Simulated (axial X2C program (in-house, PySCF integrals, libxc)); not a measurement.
## Relativistic diatomic calculation for ReSe

- system: ReSe, single determinant with Ω = 5/2.
- method: HF, two-component X2C with atomic mean-field Coulomb and Gaunt terms, Re dyall-cv3z, Se dyall-cv3z (cores contracted) (axial X2C program (in-house, PySCF integrals, libxc))

## The input
```
{"zs": [75, 34], "q": 0, "bas": ["dyall-cv3z", "dyall-cv3z"], "levels": ["PBE0", "HF", "B97-3"], "cc": true, "r0": 2.26, "thr": -2.0, "nmax": 90, "npts": 10, "nst": 2, "ntry": 6}
```

The line is the task of a batch: nuclear charges, charge, bases, the levels to run, a first guess of the distance and further settings. This report covers HF with spin-orbit coupling. The log is that of the reference distance 2.257 Å.

Launched within a batch (the task file carries these settings):
```bash
python <driver script> task.json out
```

## Output
```
two-component X2C + atomic mean field  HF
basis functions 287  fitting functions 1481  grid points 5805
iter        total energy     max residual
   1     -19114.989973347     1.11e+00
   2     -19115.049349940     1.59e-02
   3     -19115.054280062     1.40e-02
   4     -19115.056535274     3.35e-03
   5     -19115.057934789     2.87e-03
   6     -19115.059158618     2.07e-03
   7     -19115.059712602     1.55e-03
   8     -19115.060329970     8.75e-04
   9     -19115.060570755     2.90e-04
  10     -19115.060608109     1.98e-04
  11     -19115.060616670     1.35e-04
  12     -19115.060619989     9.94e-05
  13     -19115.060622028     6.92e-05
  14     -19115.060623054     3.78e-05
  15     -19115.060623209     2.69e-05
  16     -19115.060623321     1.13e-05
  17     -19115.060623341     4.13e-06
  18     -19115.060623345     2.46e-06
  19     -19115.060623346     1.56e-06
converged
one-electron -27456.34833299  Coulomb 8177.45789984  exact exchange -418.45821882  xc functional 0.00000000  nuclear repulsion 597.87411956  atomic mean-field constant -15.58609094
correlated 13  virtual 329  natural virtual 90  E(MP2) -0.285800141  MP2 remainder -0.015701593
iter   CCSD correlation   residual
   1     -0.274572836   1.49e-01
   2     -0.282881434   7.57e-02
   3     -0.287795210   4.03e-02
   4     -0.288956407   1.99e-02
   5     -0.289627078   9.39e-03
   6     -0.289742777   3.46e-03
   7     -0.289763928   1.18e-03
   8     -0.289773029   4.87e-04
   9     -0.289763737   2.39e-04
  10     -0.289767430   1.01e-04
  11     -0.289765578   4.22e-05
  12     -0.289766329   1.97e-05
  13     -0.289766076   1.02e-05
  14     -0.289765994   4.86e-06
  15     -0.289765969   2.25e-06
  16     -0.289765956   9.94e-07
(T) -0.015830854547475126  T1 0.0591  D1 0.1160  max T2 0.053
```

## The points of the curve

```csv
R (Å),E (hartree),"dipole (D; origin at the first atom, positive when the second is positive)",highest filled (eV),lowest empty (eV)
2.122,−19115.044153,−4.59,−7.88,−0.49
2.189,−19115.054757,−4.92,−7.89,−0.64
2.257,−19115.060623,−5.12,−7.91,−0.76
2.336,−19115.063529,−5.20,−7.94,−0.82
2.415,−19115.063984,−5.09,−8.04,−0.79
```

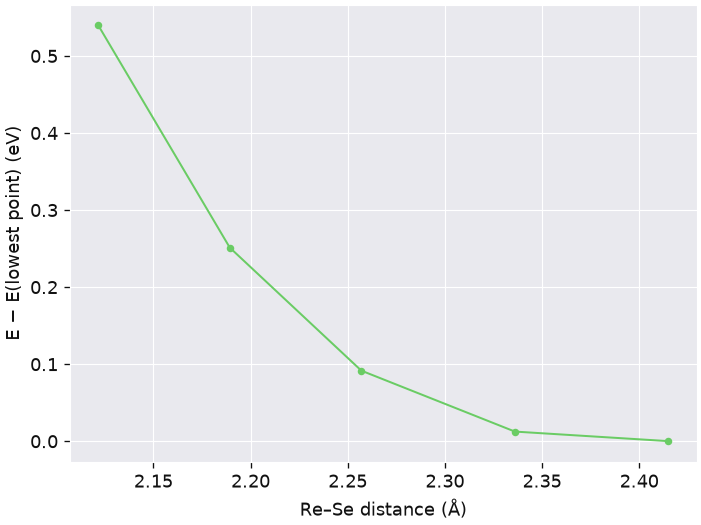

Figure 1. Energy at 5 bond lengths, for one set of occupations held fixed; the line joins the points. The lowest point is at 2.42 Å, the end of the range, so no minimum is bracketed. The lowest point lies 1.19 eV below Re + Se.

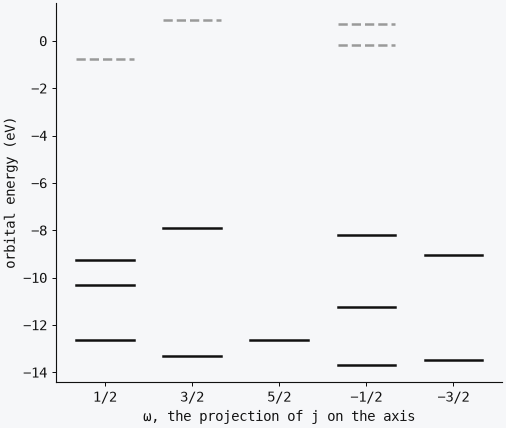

Figure 2. Orbital energies near the frontier at 2.26 Å, filled (solid) and empty (dashed). The highest filled spinor (3/2; 65 % Se p, 17 % Re p) lies at −7.91 eV, the lowest empty one (1/2; 45 % Re p, 31 % Se p) at −0.76 eV.

## Results in brief

- outcome: converged
- hardware: 1 thread of Intel Xeon (Sapphire Rapids), 10 GiB of memory available, shared host
- wall time: 13 s

## Remarks

Hartree–Fock lacks correlation, so it usually binds too weakly. Limits: 5 of the 10 points asked for were kept.
